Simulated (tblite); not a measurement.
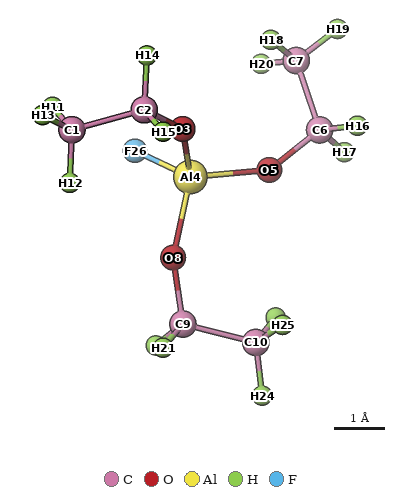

Fig. 1: The input geometry (ball-and-stick view, seen at a tilt; atoms are numbered from 1 in the order of the input). Sticks mark near contacts.

**C6H15AlFO3 (charge −1): frequency calculation**

C6H15AlFO3, charge −1, computed with GFN2-xTB harmonic vibrations, gas phase (tblite 0.8.0).

Input
```
{"job": {"kind": "ir", "xc": "GFN2-xTB", "basis": "xTB"}, "charge": -1, "multiplicity": 1}
C      2.989308    -1.099682    -1.438043
C      2.291804    -1.638993    -0.188885
O      1.024175    -1.154890    -0.040283
Al    -0.148121     0.008911    -0.509481
O     -1.527182    -0.166413     0.488901
C     -2.496551    -0.981166     0.998358
C     -2.667350    -2.271862     0.196427
O      0.473744     1.591884    -0.371970
C      0.432993     2.912066    -0.036775
C     -0.456729     3.184048     1.179000
H      2.414567    -1.386899    -2.313557
H      2.996149    -0.015261    -1.382896
H      4.008608    -1.479560    -1.519259
H      2.264086    -2.747215    -0.246983
H      2.907070    -1.379508     0.695777
H     -2.259489    -1.249603     2.046748
H     -3.465727    -0.440181     1.015011
H     -1.707016    -2.777258     0.159956
H     -3.418767    -2.922869     0.645316
H     -2.954065    -2.022899    -0.821126
H      1.459270     3.273379     0.186614
H      0.057280     3.515669    -0.885964
H     -1.446847     2.788931     0.972841
H     -0.515492     4.251397     1.395407
H     -0.057368     2.655868     2.040447
F     -0.562403    -0.243300    -2.153530
```

The first line tells a small driver script what to run in tblite; the rest is the geometry in Å.

Run as:
```bash
OMP_NUM_THREADS=1 python <driver script> task.json out
```

The program's output
```
mode    cm-1     km/mol
  1     -12.5      1.07
  2      16.1      0.82
  3      16.9      1.28
  4      36.7      3.74
  5      39.0      4.13
  6      51.8      4.15
  7      61.5      0.18
  8      70.6      0.41
  9      77.0      0.30
 10     150.9      1.75
 11     159.6      0.33
 12     200.8      1.84
 13     210.3      1.84
 14     217.2      3.68
 15     234.1     15.23
 16     245.5     30.26
 17     255.6     32.34
 18     421.3      6.72
 19     438.7     13.17
 20     441.0     20.13
 21     461.9      3.63
 22     621.6    167.33
 23     630.9    161.21
 24     646.0    167.03
 25     831.5      1.06
 26     832.0      2.86
 27     832.9      2.13
 28     954.6     16.74
 29     955.4     13.57
 30     957.6     19.71
 31    1078.0     15.10
 32    1081.9     17.16
 33    1082.5     15.66
 34    1161.9      5.51
 35    1162.6     10.30
 36    1163.3     13.32
 37    1190.4    433.48
 38    1197.7    423.47
 39    1226.6     57.69
 40    1276.9      0.58
 41    1277.4      0.46
 42    1278.3      0.58
 43    1354.0     20.95
 44    1354.1     29.74
 45    1354.5      4.66
 46    1381.3     12.79
 47    1381.8     14.02
 48    1383.1      0.23
 49    1470.3      0.04
 50    1471.1      0.04
 51    1472.9      0.15
 52    1499.3      8.91
 53    1499.8      7.08
 54    1500.7      7.36
 55    1506.0     12.62
 56    1506.7     14.69
 57    1507.7      6.24
 58    2706.6     65.57
 59    2708.7    246.35
 60    2711.5    220.22
 61    2764.9    193.55
 62    2768.9    282.76
 63    2771.6     57.98
 64    2975.3    169.07
 65    2976.1     81.00
 66    2979.5     87.28
 67    3039.4     40.02
 68    3045.1     34.27
 69    3046.3     36.75
 70    3053.9     33.00
 71    3053.9     21.27
 72    3054.6     27.10
ZPE 541.663  H(298)-E 588.944  G(298)-E 425.081 kJ/mol  S 549.60 J/(mol K)
```

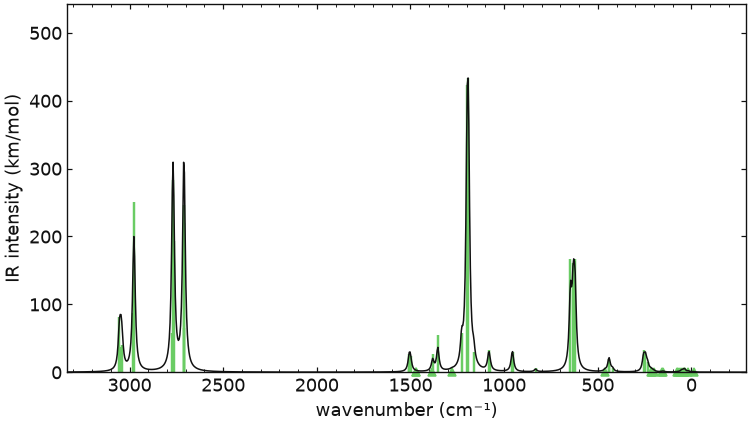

Fig. 2: Harmonic infrared spectrum, unscaled: sticks (degenerate modes added up, dark ones marked on the axis) with a Lorentzian envelope of 16 cm⁻¹ full width, scaled to the tallest stick; imaginary modes are drawn at negative wavenumbers. 72 modes from 12i to 3055 cm⁻¹, 1 imaginary beyond 8i (12i cm⁻¹): not a clean minimum; so soft a mode can be a shallow saddle, an incomplete relaxation or noise of the force constants. The strongest line is at 1190 cm⁻¹ (433 km/mol).

Summary

- outcome: converged
- total energy: −1060.5750 eV
- zero-point energy: 129.4600 kcal/mol
- hardware: 1 CPU thread, shared host
- wall time: 2.8 s
- peak memory: 0.76 GiB

Hardware: one thread of Arm Neoverse N1. The machine was shared with other jobs.
